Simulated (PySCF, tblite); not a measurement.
# SiF4: changes of charge, part 2 of 3

tblite 0.8.0 and PySCF 2.14.0. Atoms count from 0. The steps go on from the part before.

## 8. Relaxing the molecule with GFN2-xTB

This step treats SiF₄+ (doublet), labelled `F[Si](F)(F)[F+]` (the label fixes atoms and charge, not where charge and spin sit).

The job: settings as JSON, then the geometry in Å.

```
{"job": {"kind": "relax", "xc": "GFN2-xTB", "basis": "xTB"}, "charge": 1, "multiplicity": 2}
F      1.568600    -0.261400     0.212400
Si    -0.007300     0.009400    -0.030000
F     -0.230300     1.545100    -0.211400
F     -0.808500    -0.486500     1.241000
F     -0.486400    -0.795600    -1.280600
```

Standard output:

```text
step      E/eV     max force
  0    -549.61951    1.089
  1    -549.64133    0.378
  2    -549.64377    0.081
  3    -549.64390    0.035
  4    -549.64395    0.021
  5    -549.64400    0.027
  6    -549.64408    0.035
  7    -549.64417    0.032
  8    -549.64422    0.016
  9    -549.64422    0.006
```

Along the way:

```
step  energy from step 0 (eV)  largest force (eV/Å)
   0                   0.0000                1.0886
   1                  -0.0218                0.3778
   2                  -0.0243                0.0807
   3                  -0.0244                0.0347
   4                  -0.0244                0.0214
   5                  -0.0245                0.0274
   6                  -0.0246                0.0350
   7                  -0.0247                0.0322
   8                  -0.0247                0.0157
   9                  -0.0247                0.0059
```

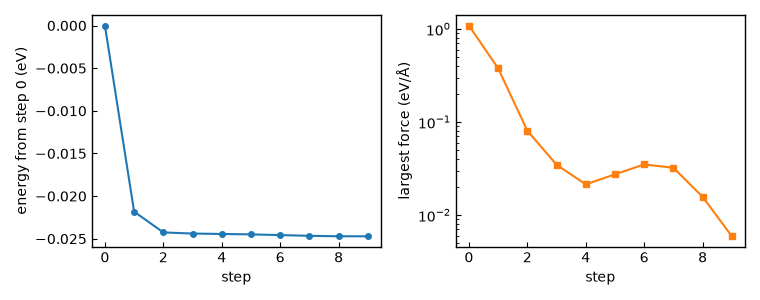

Energy and force, step by step.

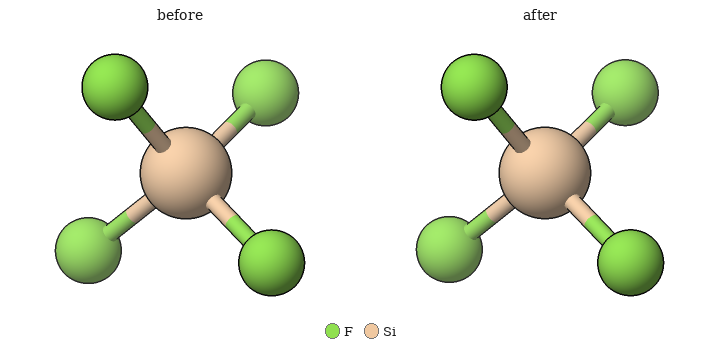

The geometry before (left) and after (right).

Distances of close pairs at the start and the end, largest changes first:

```csv
bond,before (Å),after (Å),change (Å)
F0–Si1,1.617,1.577,-0.041
Si1–F2,1.562,1.577,+0.014
Si1–F4,1.563,1.577,+0.014
Si1–F3,1.582,1.576,-0.006
```

The final coordinates are the input of the step that follows.

## 9. Infrared spectrum with GFN2-xTB

The job: settings as JSON, then the geometry in Å.

```
{"job": {"kind": "ir", "xc": "GFN2-xTB", "basis": "xTB"}, "charge": 1, "multiplicity": 2}
F      1.546542    -0.258282     0.204790
Si     0.006980     0.002106    -0.013106
F     -0.228441     1.547245    -0.219469
F     -0.807379    -0.488977     1.244199
F     -0.481450    -0.791130    -1.285030
```

Standard output:

```text
mode    cm-1     km/mol
  1      83.6      0.00
  2      91.8      0.00
  3     196.5     24.16
  4     197.2     24.66
  5     198.3     26.17
  6     751.5      0.00
  7     835.1      2.06
  8     838.8      2.23
  9     840.9      2.31
ZPE 24.127  H(298)-E 43.257  G(298)-E -51.653 kJ/mol  S 318.33 J/(mol K)
```

The strongest bands and the atoms that carry them (share of the mass-weighted mode):

```csv
cm⁻¹,km/mol,atoms
196,24.2,"Si1 30 %, F4 18 %, F2 18 %, F0 17 %"
197,24.7,"Si1 30 %, F0 18 %, F3 18 %, F2 17 %"
198,26.2,"Si1 31 %, F3 18 %, F2 17 %, F4 17 %"
835,2.1,"Si1 43 %, F0 17 %, F4 15 %, F2 13 %"
839,2.2,"Si1 43 %, F4 18 %, F2 17 %, F3 11 %"
841,2.3,"Si1 43 %, F3 19 %, F0 16 %, F2 12 %"
```

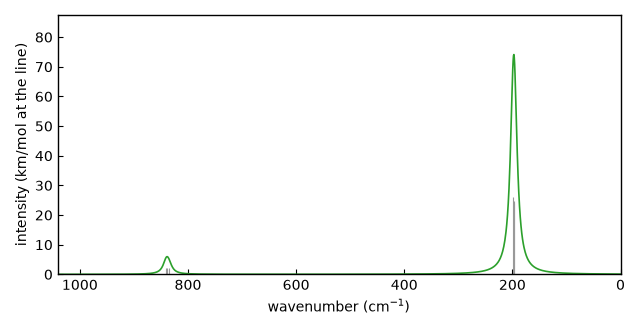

The infrared spectrum from these modes, unscaled. Lines are broadened to a width of 14 cm⁻¹ (Lorentzian).

## 10. Relaxing the molecule at PBE0-D3(BJ)/def2-SVP

This step treats SiF₄+ (doublet), labelled `F[Si](F)(F)[F+]` (the label fixes atoms and charge, not where charge and spin sit).

The job: settings as JSON, then the geometry in Å.

```
{"job": {"xc": "PBE0", "basis": "def2-SVP", "d3": "d3bj", "grid": 1, "kind": "geom"}, "charge": 1, "multiplicity": 2}
F      1.546542    -0.258282     0.204790
Si     0.006980     0.002106    -0.013106
F     -0.228441     1.547245    -0.219469
F     -0.807379    -0.488977     1.244199
F     -0.481450    -0.791130    -1.285030
```

Standard output:

```text
step   0  E = -687.64131643  max force = 0.017220
step   1  E = -687.64255546  max force = 0.002788
step   2  E = -687.64309992  max force = 0.002565
step   3  E = -687.64314715  max force = 0.002630
step   4  E = -687.64324471  max force = 0.007113
step   5  E = -687.64337561  max force = 0.009312
step   6  E = -687.64358464  max force = 0.012374
step   7  E = -687.64397074  max force = 0.016320
step   8  E = -687.64468746  max force = 0.021019
step   9  E = -687.64599772  max force = 0.024843
step  10  E = -687.64829107  max force = 0.025327
step  11  E = -687.65226427  max force = 0.028910
step  12  E = -687.65683020  max force = 0.021925
step  13  E = -687.63707029  max force = 0.065413
step  14  E = -687.65775766  max force = 0.014264
step  15  E = -687.65880543  max force = 0.003582
step  16  E = -687.65893531  max force = 0.001957
step  17  E = -687.65896008  max force = 0.001562
step  18  E = -687.65896950  max force = 0.001077
step  19  E = -687.65897976  max force = 0.000250
optimisation converged
```

Run time: 71 s. Hardware: 1 thread of Arm Neoverse V1, shared host.

The steps of the relaxation: (the energy doesn't fall at every step)

| step | energy from step 0 (eV) | largest force component (eV/Å) |
| --- | --- | --- |
| 0 | 0.0000 | 0.8855 |
| 1 | -0.0337 | 0.1434 |
| 2 | -0.0485 | 0.1319 |
| 3 | -0.0498 | 0.1352 |
| 4 | -0.0525 | 0.3658 |
| 5 | -0.0560 | 0.4788 |
| 6 | -0.0617 | 0.6363 |
| 7 | -0.0722 | 0.8392 |
| 8 | -0.0917 | 1.0808 |
| 9 | -0.1274 | 1.2775 |
| 10 | -0.1898 | 1.3024 |
| 11 | -0.2979 | 1.4866 |
| 12 | -0.4222 | 1.1274 |
| 13 | 0.1155 | 3.3637 |
| 14 | -0.4474 | 0.7335 |
| 15 | -0.4759 | 0.1842 |
| 16 | -0.4794 | 0.1006 |
| 17 | -0.4801 | 0.0803 |
| 18 | -0.4804 | 0.0554 |
| 19 | -0.4806 | 0.0129 |

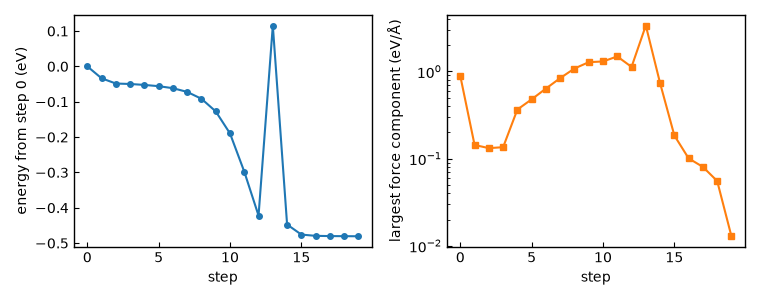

Energy and largest force along the relaxation.

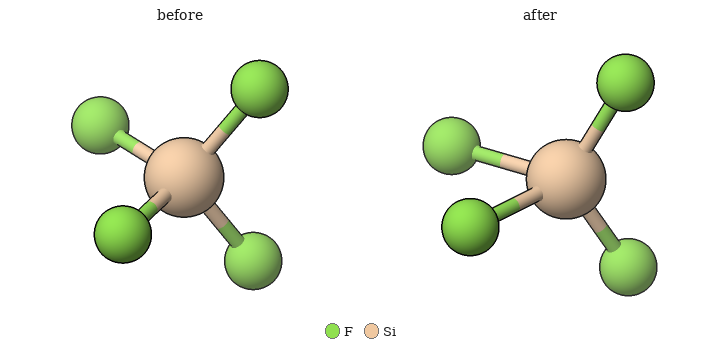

Before and after, at one scale.

Distances of close pairs at the start and the end, largest changes first:

```csv
bond,before (Å),after (Å),change (Å)
Si1–F2,1.577,1.673,+0.097
F0–Si1,1.577,1.672,+0.096
Si1–F4,1.577,1.547,-0.030
Si1–F3,1.576,1.547,-0.029
```

The next job starts from the end point, and lists it.

```
                         at the end point                value
  point group (found at 0.08 Å tolerance)                  C2v
rotational constants (GHz, main isotopes)  4.694, 4.065, 3.288
                                     ⟨S²⟩                0.756
```

## 11. Harmonic vibrations (SiF₄+ (doublet), F[Si](F)(F)[F+]): PBE0-D3(BJ)/def2-SVP

The job: settings as JSON, then the geometry in Å.

```
{"job": {"xc": "PBE0", "basis": "def2-SVP", "d3": "d3bj", "grid": 2, "kind": "hessian"}, "charge": 1, "multiplicity": 2}
F      1.503799     0.063565     0.082700
Si    -0.151401    -0.155477    -0.007686
F      0.085266     1.491916    -0.179245
F     -0.790165    -0.540595     1.347728
F     -0.607194    -0.846909    -1.314390
```

Standard output:

```text
coarse grid: 5968 points
cycle   1  E = -687.4525167685  dE =  9.786e-01  |g| = 5.565e-01  |ddm| = 1.829e+00
cycle   2  E = -687.3322469878  dE =  1.203e-01  |g| = 8.486e-01  |ddm| = 1.140e+00
cycle   3  E = -687.5742427031  dE = -2.420e-01  |g| = 8.023e-02  |ddm| = 6.427e-01
cycle   4  E = -687.5761911678  dE = -1.948e-03  |g| = 2.754e-02  |ddm| = 6.873e-02
cycle   5  E = -687.5764442558  dE = -2.531e-04  |g| = 7.886e-03  |ddm| = 2.063e-02
cycle   6  E = -687.5764702957  dE = -2.604e-05  |g| = 9.986e-04  |ddm| = 6.551e-03
cycle   7  E = -687.5764722317  dE = -1.936e-06  |g| = 3.834e-04  |ddm| = 2.684e-03
final grid: 58344 points
cycle   8  E = -687.6588593646  dE = -1.026e-05  |g| = 1.218e-03  |ddm| = 4.486e-03
cycle   9  E = -687.6588587673  dE =  5.973e-07  |g| = 2.047e-03  |ddm| = 2.039e-03
cycle  10  E = -687.6588601070  dE = -1.340e-06  |g| = 6.384e-04  |ddm| = 1.465e-03
cycle  11  E = -687.6588602767  dE = -1.697e-07  |g| = 2.816e-04  |ddm| = 5.543e-04
cycle  12  E = -687.6588603609  dE = -8.422e-08  |g| = 8.679e-05  |ddm| = 4.380e-04
cycle  13  E = -687.6588603971  dE = -3.615e-08  |g| = 3.651e-05  |ddm| = 4.757e-04
cycle  14  E = -687.6588604003  dE = -3.198e-09  |g| = 2.225e-05  |ddm| = 1.410e-04
cycle  15  E = -687.6588604007  dE = -4.446e-10  |g| = 5.623e-06  |ddm| = 5.317e-05
cycle  16  E = -687.6588604007  dE = -1.864e-11  |g| = 3.347e-06  |ddm| = 8.197e-06
converged SCF energy = -687.6588604007

mode    cm-1
  1     182.1
  2     265.1
  3     279.9
  4     284.5
  5     371.1
  6     494.3
  7     749.9
  8    1052.1
  9    1181.0
ZPE 29.070  H(298)-E 45.943  G(298)-E -47.630 kJ/mol  S 313.85 J/(mol K)
```

Wall time 64 s (1 thread of Arm Neoverse V1, shared host); peak memory 1.2 GiB.

Zero-point energy 29.07 kJ/mol (xTB gave 24.13).

## 12. Single point (SiF₄): wB97X-D3(BJ)/ma-def2-TZVP

Geometry: PBE0-D3(BJ)/def2-SVP, that of another charge or spin state.

The job: settings as JSON, then the geometry in Å.

```
{"job": {"kind": "sp", "xc": "wB97X", "basis": "ma-def2-TZVP", "d3": "d3bj", "grid": 2}, "charge": 0, "multiplicity": 1}
F      1.503799     0.063565     0.082700
Si    -0.151401    -0.155477    -0.007686
F      0.085266     1.491916    -0.179245
F     -0.790165    -0.540595     1.347728
F     -0.607194    -0.846909    -1.314390
```

Standard output:

```text
coarse grid: 5968 points
cycle   1  E = -689.1187226593  dE =  4.697e-01  |g| = 1.012e+00  |ddm| = 2.027e+00
cycle   2  E = -689.1121038856  dE =  6.619e-03  |g| = 1.158e+00  |ddm| = 1.191e+00
cycle   3  E = -689.2899060112  dE = -1.778e-01  |g| = 5.350e-02  |ddm| = 5.290e-01
cycle   4  E = -689.2903210456  dE = -4.150e-04  |g| = 2.618e-02  |ddm| = 4.498e-02
cycle   5  E = -689.2904154710  dE = -9.443e-05  |g| = 1.085e-02  |ddm| = 1.704e-02
cycle   6  E = -689.2904328127  dE = -1.734e-05  |g| = 1.110e-03  |ddm| = 5.372e-03
cycle   7  E = -689.2904332455  dE = -4.328e-07  |g| = 2.578e-04  |ddm| = 1.330e-03
final grid: 58344 points
cycle   8  E = -689.3036717553  dE = -5.095e-05  |g| = 1.127e-02  |ddm| = 1.790e-02
cycle   9  E = -689.3036697225  dE =  2.033e-06  |g| = 1.183e-02  |ddm| = 8.793e-03
cycle  10  E = -689.3036871779  dE = -1.746e-05  |g| = 3.372e-04  |ddm| = 4.715e-03
cycle  11  E = -689.3036871947  dE = -1.680e-08  |g| = 1.484e-04  |ddm| = 2.180e-04
cycle  12  E = -689.3036871981  dE = -3.364e-09  |g| = 6.407e-05  |ddm| = 1.021e-04
converged SCF energy = -689.3036871981
```

Wall time 5.6 s (1 thread of Arm Neoverse V1, shared host); peak memory 0.63 GiB.

## 13. Single point (SiF4+ (doublet), F[Si](F)(F)[F+]): wB97X-D3(BJ)/ma-def2-TZVP

Geometry: PBE0-D3(BJ)/def2-SVP.

The job: settings as JSON, then the geometry in Å.

```
{"job": {"kind": "sp", "xc": "wB97X", "basis": "ma-def2-TZVP", "d3": "d3bj", "grid": 2}, "charge": 1, "multiplicity": 2}
F      1.503799     0.063565     0.082700
Si    -0.151401    -0.155477    -0.007686
F      0.085266     1.491916    -0.179245
F     -0.790165    -0.540595     1.347728
F     -0.607194    -0.846909    -1.314390
```

Standard output:

```text
final grid: 58344 points
cycle   1  E = -688.7543725292  dE = -3.599e-02  |g| = 4.758e-01  |ddm| = 4.463e-01
cycle   2  E = -688.7597403879  dE = -5.368e-03  |g| = 4.429e-01  |ddm| = 3.325e-01
cycle   3  E = -688.8102185698  dE = -5.048e-02  |g| = 2.262e-02  |ddm| = 1.702e-01
cycle   4  E = -688.8103773179  dE = -1.587e-04  |g| = 1.014e-02  |ddm| = 1.256e-02
cycle   5  E = -688.8104247675  dE = -4.745e-05  |g| = 3.277e-03  |ddm| = 7.418e-03
cycle   6  E = -688.8104365873  dE = -1.182e-05  |g| = 1.498e-03  |ddm| = 3.764e-03
cycle   7  E = -688.8104395817  dE = -2.994e-06  |g| = 1.132e-03  |ddm| = 1.836e-03
cycle   8  E = -688.8104414087  dE = -1.827e-06  |g| = 4.130e-04  |ddm| = 1.510e-03
cycle   9  E = -688.8104423514  dE = -9.427e-07  |g| = 2.306e-04  |ddm| = 1.456e-03
cycle  10  E = -688.8104426751  dE = -3.237e-07  |g| = 1.187e-04  |ddm| = 9.639e-04
cycle  11  E = -688.8104427593  dE = -8.417e-08  |g| = 4.759e-05  |ddm| = 5.900e-04
cycle  12  E = -688.8104427665  dE = -7.244e-09  |g| = 2.912e-05  |ddm| = 1.486e-04
converged SCF energy = -688.8104427665
```

Wall time 15 s (1 thread of Arm Neoverse V1, shared host); peak memory 0.65 GiB.

## 14. Single point (SiF₄): wB97X-D3(BJ)/ma-def2-TZVP in dimethylsulfoxide

Geometry: PBE0-D3(BJ)/def2-SVP.

The job: settings as JSON, then the geometry in Å.

```
{"job": {"kind": "sp", "xc": "wB97X", "basis": "ma-def2-TZVP", "d3": "d3bj", "grid": 2, "solvent": "dimethylsulfoxide"}, "charge": 0, "multiplicity": 1}
F      1.552397    -0.255307     0.217703
Si     0.003413     0.000712    -0.006958
F     -0.247713     1.552743    -0.214607
F     -0.805958    -0.501103     1.261594
F     -0.483131    -0.791788    -1.291978
```

Standard output:

```text
final grid: 58344 points
cycle   1  E = -689.3746081625  dE = -7.524e-05  |g| = 8.418e-03  |ddm| = 6.103e-02
cycle   2  E = -689.3746131541  dE = -4.992e-06  |g| = 7.275e-03  |ddm| = 1.516e-02
cycle   3  E = -689.3746199795  dE = -6.825e-06  |g| = 1.016e-03  |ddm| = 3.650e-03
cycle   4  E = -689.3746201468  dE = -1.673e-07  |g| = 1.819e-04  |ddm| = 1.389e-03
cycle   5  E = -689.3746201626  dE = -1.579e-08  |g| = 2.997e-05  |ddm| = 8.394e-04
cycle   6  E = -689.3746201628  dE = -1.792e-10  |g| = 4.357e-06  |ddm| = 3.786e-05
converged SCF energy = -689.3746201628
```

It took 4.8 s on 1 thread of Arm Neoverse V1, shared host; peak memory 0.65 GiB.

## 15. Single point (SiF₄+ (doublet), F[Si](F)(F)[F+]): wB97X-D3(BJ)/ma-def2-TZVP in dimethylsulfoxide

Geometry: PBE0-D3(BJ)/def2-SVP.

The job: settings as JSON, then the geometry in Å.

```
{"job": {"kind": "sp", "xc": "wB97X", "basis": "ma-def2-TZVP", "d3": "d3bj", "grid": 2, "solvent": "dimethylsulfoxide"}, "charge": 1, "multiplicity": 2}
F      1.503799     0.063565     0.082700
Si    -0.151401    -0.155477    -0.007686
F      0.085266     1.491916    -0.179245
F     -0.790165    -0.540595     1.347728
F     -0.607194    -0.846909    -1.314390
```

Standard output:

```text
final grid: 58344 points
cycle   1  E = -688.9103188279  dE = -3.656e-04  |g| = 1.417e-02  |ddm| = 8.786e-02
cycle   2  E = -688.9103343075  dE = -1.548e-05  |g| = 1.388e-02  |ddm| = 1.943e-02
cycle   3  E = -688.9103845666  dE = -5.026e-05  |g| = 1.433e-03  |ddm| = 6.515e-03
cycle   4  E = -688.9103855186  dE = -9.520e-07  |g| = 3.838e-04  |ddm| = 1.803e-03
cycle   5  E = -688.9103857046  dE = -1.859e-07  |g| = 1.962e-04  |ddm| = 8.890e-04
cycle   6  E = -688.9103857459  dE = -4.136e-08  |g| = 9.783e-05  |ddm| = 1.787e-04
cycle   7  E = -688.9103857841  dE = -3.821e-08  |g| = 6.491e-05  |ddm| = 2.505e-04
cycle   8  E = -688.9103858001  dE = -1.596e-08  |g| = 4.785e-05  |ddm| = 1.832e-04
cycle   9  E = -688.9103858059  dE = -5.798e-09  |g| = 1.788e-05  |ddm| = 1.223e-04
converged SCF energy = -688.9103858059
```

Run time: 11 s. Hardware: 1 thread of Arm Neoverse V1, shared host; peak memory 0.65 GiB.

[end of part 2 of 3]
